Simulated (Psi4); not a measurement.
# Molecular dynamics, with input and output: P2H2 (part 1 of 2)

- system: P2H2 (phosphanylidenephosphane)
- method: r2SCAN/cc-pVDZ, RKS (Psi4 1.11)

The geometry comes from this level: GFN2-xTB.

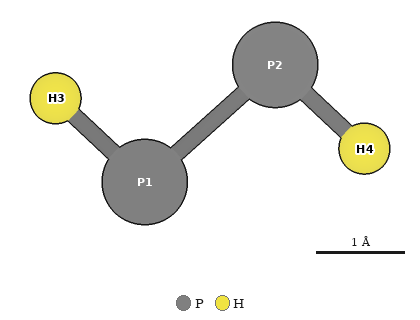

**Figure 1.** The structure as given in the input (ball-and-stick view, seen on its broad side; atoms are numbered from 1 in the order of the input). Bond lengths as drawn: H–P 1.40 Å and P–P 2.02 Å.

## The input (run_ase.py)
```python
import numpy as np
from ase.calculators.psi4 import Psi4
from ase import Atoms
from ase import units
from ase.md.velocitydistribution import MaxwellBoltzmannDistribution, Stationary
from ase.md.verlet import VelocityVerlet

mol = Atoms(['P', 'P', 'H', 'H'], positions=[
    [-0.024370, -1.003630, 0.088350],
    [0.024420, 1.003540, -0.088260],
    [1.037260, -1.067570, 1.003320],
    [-1.037310, 1.067660, -1.003410],
])
calc = Psi4(atoms=mol, method='r2scan', basis='cc-pVDZ', memory='1600MB', num_threads=1, charge=0, multiplicity=1, label='h2p2', reference='rks')
mol.calc = calc

MaxwellBoltzmannDistribution(mol, temperature_K=300.0, rng=np.random.default_rng(378))
Stationary(mol)
dyn = VelocityVerlet(mol, 0.25 * units.fs)
def show():
    ep, ek = mol.get_potential_energy(), mol.get_kinetic_energy()
    print(f'step {dyn.nsteps:3d}  Epot {ep:14.6f}  Ekin {ek:9.6f}  Etot {ep + ek:14.6f} eV  T {mol.get_temperature():7.1f} K')
dyn.attach(show)
dyn.run(40)
```

Run on 1 thread of Intel Xeon (Sapphire Rapids), 16 GiB of memory available, shared host.

Command:
```bash
python run_ase.py
```

## The program's output
```
gradient() will perform analytic gradient computation.

   => Loading Basis Set <=

    Name: CC-PVDZ
    Role: ORBITAL
    Keyword: BASIS

         ---------------------------------------------------------
                                   SCF
                              RKS Reference
                        1 Threads,   1525 MiB Core
         ---------------------------------------------------------

  ==> Geometry <==

    Molecular point group: c1
    Full point group: C1

    Geometry (in Angstrom), charge = 0, multiplicity = 1:

       Center              X                  Y                   Z               Mass
    ------------   -----------------  -----------------  -----------------  -----------------
         P           -0.016318483487    -1.032441583844     0.101796525905    30.973761998420
         P            0.016130276344     1.036918963723    -0.106164827863    30.973761998420
         H            1.021652504840    -1.173734326618     1.181514062846     1.007825032230
         H           -1.015868283319     1.036129787837    -1.047261845590     1.007825032230

  Running in c1 symmetry.

  Rotational constants: A =      4.21130  B =      0.24055  C =      0.22757 [cm^-1]
  Rotational constants: A = 126251.68593  B =   7211.40589  C =   6822.37582 [MHz]
  Nuclear repulsion =   74.320518872317635

  Charge       = 0
  Multiplicity = 1
  Electrons    = 32
  Nalpha       = 16
  Nbeta        = 16

  ==> Algorithm <==

  SCF Algorithm Type is DF.
  DIIS enabled.
  MOM disabled.
  Fractional occupation disabled.
  Guess Type is SAD.
  Energy threshold   = 1.00e-08
  Density threshold  = 1.00e-08
  Integral threshold = 1.00e-12

  ==> Primary Basis <==

  Basis Set: CC-PVDZ
    Blend: CC-PVDZ
    Number of shells: 22
    Number of basis functions: 46
    Number of Cartesian functions: 48
    Spherical Harmonics?: true
    Max angular momentum: 2

  ==> DFT Potential <==

   => LibXC <=

    Version 7.1.2

   => Composite Functional: R2SCAN <=

    r2SCAN Meta-GGA XC Functional  (0.1021/acs.jpclett.0c02405)

    Deriv               =              1
    GGA                 =           TRUE
    Meta                =           TRUE

    Exchange Hybrid     =          FALSE
    MP2 Hybrid          =          FALSE

   => Exchange Functionals <=

    1.0000   XC_MGGA_X_R2SCAN

   => Correlation Functionals <=

    1.0000   XC_MGGA_C_R2SCAN

   => LibXC Density Thresholds  <==

    XC_MGGA_C_R2SCAN:  1.00E-15
    XC_MGGA_X_R2SCAN:  1.00E-11

   => Molecular Quadrature <=

    Radial Scheme          =       TREUTLER
    Pruning Scheme         =           NONE
    Nuclear Scheme         =       TREUTLER

    Blocking Scheme        =         OCTREE
    BS radius alpha        =              1
    Pruning alpha          =              1
    Radial Points          =             75
    Spherical Points       =            302
    Total Points           =          85453
    Total Blocks           =            701
    Max Points             =            256
    Max Functions          =             46
    Weights Tolerance      =       1.00E-15

   => Loading Basis Set <=

    Name: (CC-PVDZ AUX)
    Role: JKFIT
    Keyword: DF_BASIS_SCF

  ==> Integral Setup <==

  DFHelper Memory: AOs need 0.005 GiB; user supplied 0.843 GiB.
  SCF_SUBTYPE=INCORE selected. In-core MEM_DF algorithm will be used.
  Using in-core AOs.

  ==> MemDFJK: Density-Fitted J/K Matrices <==

    J tasked:                   Yes
    K tasked:                    No
    wK tasked:                   No
    Memory [MiB]:               863
    Algorithm:                 Core
    Schwarz Cutoff:           1E-12
    Mask sparsity (%):       0.0000
    Fitting Condition:        1E-10

   => Auxiliary Basis Set <=

  Basis Set: (CC-PVDZ AUX)
    Blend: CC-PVDZ-JKFIT
    Number of shells: 90
    Number of basis functions: 270
    Number of Cartesian functions: 310
    Spherical Harmonics?: true
    Max angular momentum: 3

  Cached 100.0% of DFT collocation blocks in 0.275 [GiB].

  Minimum eigenvalue in the overlap matrix is 1.2361115558E-02.
  Reciprocal condition number of the overlap matrix is 3.5102566478E-03.
    Using symmetric orthogonalization.

  ==> Pre-Iterations <==

  SCF Guess: Superposition of Atomic Densities via on-the-fly atomic UHF (no occupation information).

   -------------------------
    Irrep   Nso     Nmo
   -------------------------
     A         46      46
   -------------------------
    Total      46      46
   -------------------------

  ==> Iterations <==

                           Total Energy        Delta E     RMS |[F,P]|

   @DF-RKS iter SAD:  -683.51324122885228   -6.83513e+02   0.00000e+00
   @DF-RKS iter   1:  -683.78221209076173   -2.68971e-01   5.10223e-03 DIIS/ADIIS
   @DF-RKS iter   2:  -683.79058584061443   -8.37375e-03   4.43442e-03 DIIS/ADIIS
   @DF-RKS iter   3:  -683.81630018230010   -2.57143e-02   1.78801e-03 DIIS/ADIIS
   @DF-RKS iter   4:  -683.82090228949016   -4.60211e-03   9.64122e-04 DIIS/ADIIS
   @DF-RKS iter   5:  -683.82263462965773   -1.73234e-03   5.55352e-05 DIIS
   @DF-RKS iter   6:  -683.82263955302119   -4.92336e-06   2.02593e-05 DIIS
   @DF-RKS iter   7:  -683.82264030955832   -7.56537e-07   3.86853e-06 DIIS
   @DF-RKS iter   8:  -683.82264034000320   -3.04449e-08   2.25404e-07 DIIS
   @DF-RKS iter   9:  -683.82264034008290   -7.96945e-11   9.25679e-08 DIIS
   @DF-RKS iter  10:  -683.82264034009927   -1.63709e-11   2.25360e-08 DIIS
   @DF-RKS iter  11:  -683.82264034010018   -9.09495e-13   5.66945e-09 DIIS
  Energy and wave function converged.

  ==> Post-Iterations <==

   Electrons on quadrature grid:
      Ntotal   =   31.9999999571 ; deviation = -4.288e-08

    Orbital Energies [Eh]
    ---------------------

    Doubly Occupied:

       1A    -76.802287     2A    -76.796108     3A     -6.497968
       4A     -6.494119     5A     -4.643802     6A     -4.641936
       7A     -4.639839     8A     -4.638925     9A     -4.637807
      10A     -4.634951    11A     -0.650292    12A     -0.514886
      13A     -0.337259    14A     -0.332074    15A     -0.257926
      16A     -0.238081

    Virtual:

      17A     -0.137500    18A      0.006830    19A      0.010961
      20A      0.040341    21A      0.272447    22A      0.292603
      23A      0.304376    24A      0.323509    25A      0.347227
      26A      0.379856    27A      0.415461    28A      0.418361
      29A      0.427155    30A      0.462870    31A      0.473436
      32A      0.528738    33A      0.545202    34A      0.613138
      35A      0.661299    36A      0.714535    37A      0.725615
      38A      0.823692    39A      0.920921    40A      1.060042
      41A      1.404219    42A      1.426180    43A      1.438478
      44A      1.500896    45A      1.930851    46A      2.030647

    Final Occupation by Irrep:
              A
    DOCC [    16 ]
    NA   [    16 ]
    NB   [    16 ]

  @DF-RKS Final Energy:  -683.82264034010018

   => Energetics <=

    Nuclear Repulsion Energy =             74.3205188723176349
    One-Electron Energy =               -1092.8448621965326311
    Two-Electron Energy =                 381.7932704283042540
    DFT Exchange-Correlation Energy =     -47.0915674441893941
    Empirical Dispersion Energy =           0.0000000000000000
    VV10 Nonlocal Energy =                  0.0000000000000000
    Total Energy =                       -683.8226403401001789

Computation Completed

Properties will be evaluated at   0.000000,   0.000000,   0.000000 [a0]

Properties computed using the SCF density matrix

 Multipole Moments:

 ------------------------------------------------------------------------------------
     Multipole            Electronic (a.u.)      Nuclear  (a.u.)        Total (a.u.)
 ------------------------------------------------------------------------------------

 L = 1.  Multiply by 2.5417464519 to convert [e a0] to [Debye]
 Dipole X            :         -0.0300355            0.0055957           -0.0244398
 Dipole Y            :          0.1483522           -0.1331196            0.0152326
 Dipole Z            :         -0.1529371            0.1298765           -0.0230606
 Magnitude           :                                                    0.0368934

 ------------------------------------------------------------------------------------

	total time  =          3 seconds =       0.05 minutes

         ------------------------------------------------------------
                                   SCF GRAD
         ------------------------------------------------------------

  ==> Geometry <==

    Molecular point group: c1
    Full point group: C1

    Geometry (in Angstrom), charge = 0, multiplicity = 1:

       Center              X                  Y                   Z               Mass
    ------------   -----------------  -----------------  -----------------  -----------------
         P           -0.016318483487    -1.032441583844     0.101796525905    30.973761998420
         P            0.016130276344     1.036918963723    -0.106164827863    30.973761998420
         H            1.021652504840    -1.173734326618     1.181514062846     1.007825032230
         H           -1.015868283319     1.036129787837    -1.047261845590     1.007825032230

  Nuclear repulsion =   74.320518872317635

  ==> Basis Set <==

  Basis Set: CC-PVDZ
    Blend: CC-PVDZ
    Number of shells: 22
    Number of basis functions: 46
    Number of Cartesian functions: 48
    Spherical Harmonics?: true
    Max angular momentum: 2

  ==> DFJKGrad: Density-Fitted SCF Gradients <==

    Gradient:                    1
    J tasked:                  Yes
    K tasked:                   No
    wK tasked:                  No
    Integrals threads:           1
    Memory [MiB]:             1144
    Schwarz Cutoff:          1E-12
    Fitting Condition:       1E-10

   => Auxiliary Basis Set <=

  Basis Set: (CC-PVDZ AUX)
    Blend: CC-PVDZ-JKFIT
    Number of shells: 90
    Number of basis functions: 270
    Number of Cartesian functions: 310
    Spherical Harmonics?: true
    Max angular momentum: 3

  ==> DFT Potential <==

   => LibXC <=

    Version 7.1.2

   => Composite Functional: R2SCAN <=

    r2SCAN Meta-GGA XC Functional  (0.1021/acs.jpclett.0c02405)

    Deriv               =              1
    GGA                 =           TRUE
    Meta                =           TRUE

    Exchange Hybrid     =          FALSE
    MP2 Hybrid          =          FALSE

   => Exchange Functionals <=

    1.0000   XC_MGGA_X_R2SCAN

   => Correlation Functionals <=

    1.0000   XC_MGGA_C_R2SCAN

   => LibXC Density Thresholds  <==

    XC_MGGA_C_R2SCAN:  1.00E-15
    XC_MGGA_X_R2SCAN:  1.00E-11

   => Molecular Quadrature <=

    Radial Scheme          =       TREUTLER
    Pruning Scheme         =           NONE
    Nuclear Scheme         =       TREUTLER

    Blocking Scheme        =         OCTREE
    BS radius alpha        =              1
    Pruning alpha          =              1
    Radial Points          =             75
    Spherical Points       =            302
    Total Points           =          85453
    Total Blocks           =            701
    Max Points             =            256
    Max Functions          =             46
    Weights Tolerance      =       1.00E-15

  -Total Gradient:
     Atom            X                  Y                   Z
    ------   -----------------  -----------------  -----------------
       1       -0.008567987903    -0.007071635333    -0.010574716955
       2       -0.016910155149     0.012301448548    -0.019358255502
       3        0.012123950011    -0.007468531626     0.015647287156
       4        0.013202395263     0.002224503752     0.014162290083

	total time  =          1 seconds =       0.02 minutes
```

## Standard output
```
step   0  Epot  -18607.808497  Ekin  0.173684  Etot  -18607.634812 eV  T   335.9 K
step   1  Epot  -18607.812028  Ekin  0.177231  Etot  -18607.634798 eV  T   342.8 K
step   2  Epot  -18607.813392  Ekin  0.178619  Etot  -18607.634774 eV  T   345.5 K
step   3  Epot  -18607.812682  Ekin  0.177940  Etot  -18607.634742 eV  T   344.2 K
step   4  Epot  -18607.810113  Ekin  0.175407  Etot  -18607.634706 eV  T   339.3 K
step   5  Epot  -18607.805989  Ekin  0.171322  Etot  -18607.634667 eV  T   331.4 K
step   6  Epot  -18607.800666  Ekin  0.166038  Etot  -18607.634628 eV  T   321.1 K
step   7  Epot  -18607.794516  Ekin  0.159926  Etot  -18607.634591 eV  T   309.3 K
step   8  Epot  -18607.787898  Ekin  0.153342  Etot  -18607.634556 eV  T   296.6 K
step   9  Epot  -18607.781133  Ekin  0.146609  Etot  -18607.634525 eV  T   283.6 K
step  10  Epot  -18607.774490  Ekin  0.139993  Etot  -18607.634497 eV  T   270.8 K
step  11  Epot  -18607.768178  Ekin  0.133705  Etot  -18607.634473 eV  T   258.6 K
step  12  Epot  -18607.762349  Ekin  0.127896  Etot  -18607.634453 eV  T   247.4 K
step  13  Epot  -18607.757102  Ekin  0.122667  Etot  -18607.634435 eV  T   237.2 K
step  14  Epot  -18607.752492  Ekin  0.118073  Etot  -18607.634419 eV  T   228.4 K
step  15  Epot  -18607.748544  Ekin  0.114141  Etot  -18607.634404 eV  T   220.8 K
step  16  Epot  -18607.745267  Ekin  0.110879  Etot  -18607.634388 eV  T   214.4 K
step  17  Epot  -18607.742656  Ekin  0.108284  Etot  -18607.634372 eV  T   209.4 K
step  18  Epot  -18607.740710  Ekin  0.106355  Etot  -18607.634355 eV  T   205.7 K
step  19  Epot  -18607.739428  Ekin  0.105090  Etot  -18607.634338 eV  T   203.3 K
step  20  Epot  -18607.738813  Ekin  0.104494  Etot  -18607.634319 eV  T   202.1 K
step  21  Epot  -18607.738873  Ekin  0.104574  Etot  -18607.634299 eV  T   202.3 K
step  22  Epot  -18607.739614  Ekin  0.105335  Etot  -18607.634279 eV  T   203.7 K
step  23  Epot  -18607.741035  Ekin  0.106777  Etot  -18607.634258 eV  T   206.5 K
step  24  Epot  -18607.743123  Ekin  0.108884  Etot  -18607.634238 eV  T   210.6 K
step  25  Epot  -18607.745844  Ekin  0.111624  Etot  -18607.634220 eV  T   215.9 K
step  26  Epot  -18607.749140  Ekin  0.114937  Etot  -18607.634203 eV  T   222.3 K
step  27  Epot  -18607.752920  Ekin  0.118731  Etot  -18607.634190 eV  T   229.6 K
step  28  Epot  -18607.757060  Ekin  0.122881  Etot  -18607.634179 eV  T   237.7 K
step  29  Epot  -18607.761399  Ekin  0.127227  Etot  -18607.634172 eV  T   246.1 K
step  30  Epot  -18607.765742  Ekin  0.131574  Etot  -18607.634168 eV  T   254.5 K
step  31  Epot  -18607.769867  Ekin  0.135700  Etot  -18607.634166 eV  T   262.5 K
step  32  Epot  -18607.773527  Ekin  0.139361  Etot  -18607.634166 eV  T   269.5 K
step  33  Epot  -18607.776468  Ekin  0.142303  Etot  -18607.634166 eV  T   275.2 K
step  34  Epot  -18607.778444  Ekin  0.144280  Etot  -18607.634164 eV  T   279.0 K
step  35  Epot  -18607.779232  Ekin  0.145070  Etot  -18607.634162 eV  T   280.6 K
step  36  Epot  -18607.778655  Ekin  0.144496  Etot  -18607.634158 eV  T   279.5 K
step  37  Epot  -18607.776601  Ekin  0.142449  Etot  -18607.634152 eV  T   275.5 K
step  38  Epot  -18607.773042  Ekin  0.138904  Etot  -18607.634138 eV  T   268.7 K
step  39  Epot  -18607.768057  Ekin  0.133941  Etot  -18607.634115 eV  T   259.1 K
step  40  Epot  -18607.761838  Ekin  0.127754  Etot  -18607.634084 eV  T   247.1 K
```

## Trajectory as extended XYZ (Å, eV, eV/Å), 41 frames, from step=0 to step=40
```
4
Properties=species:S:1:pos:R:3:forces:R:3 step=0 energy=-18607.80865
P    -0.0244   -1.0036    0.0883   -0.7273  -0.7568  -0.5398
P     0.0244    1.0035   -0.0883    0.7238   0.7571   0.5366
H     1.0373   -1.0676    1.0033    0.6519   0.0197   0.5555
H    -1.0373    1.0677   -1.0034   -0.6484  -0.0201  -0.5523
4
Properties=species:S:1:pos:R:3:forces:R:3 step=1 energy=-18607.81218
P    -0.0239   -1.0042    0.0889   -0.8277  -0.7263  -0.6277
P     0.0244    1.0042   -0.0886    0.5557   0.7333   0.4008
H     1.0312   -1.0725    1.0037    0.7415   0.0291   0.6297
H    -1.0445    1.0685   -1.0108   -0.4691  -0.0363  -0.4025
4
Properties=species:S:1:pos:R:3:forces:R:3 step=2 energy=-18607.81354
P    -0.0235   -1.0048    0.0894   -0.9178  -0.6952  -0.7077
P     0.0244    1.0050   -0.0888    0.3894   0.7086   0.2663
H     1.0255   -1.0773    1.0045    0.8211   0.0382   0.6961
H    -1.0520    1.0693   -1.0184   -0.2920  -0.0520  -0.2542
```

The Psi4 run behind this (4 atoms in its input) took 3.1 min on one thread of Intel Xeon Platinum 8488C (Sapphire Rapids). The machine was shared, so the time is rough.
